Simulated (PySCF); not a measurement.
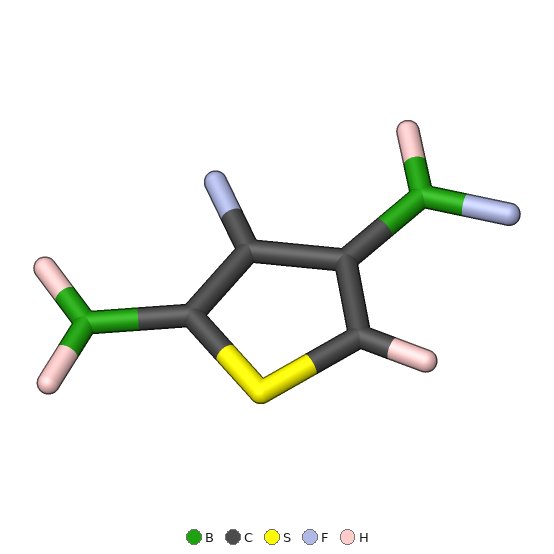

The geometry was computed by an optimisation with GFN2-xTB. No frequency run is at hand to confirm it as a minimum. Method: CAM-B3LYP/def2-SVPD, gas phase (PySCF 2.14.0). Excitations: vertical, linear response.

**Give the HOMO–LUMO gap at this level.**

7.57 eV.

**What is the dipole moment?**

1.58 D.

**Estimate the HOMO energy (Kohn–Sham orbital).**

−8.96 eV.

**Give the lowest vertical singlet excitation at this level.**

4.76 eV.

The geometry is semi-empirical. Around B such bond lengths and angles can be off by a tenth of an ångström or more and by several degrees, and values that hang on the shape move with them.

The TDDFT CAM-B3LYP/def2-SVPD run behind this (13 atoms in its input) took 1.8 min of wall time on one thread of Arm Neoverse N1, with a peak memory of 1 GiB. The host was shared, so the time is rough.
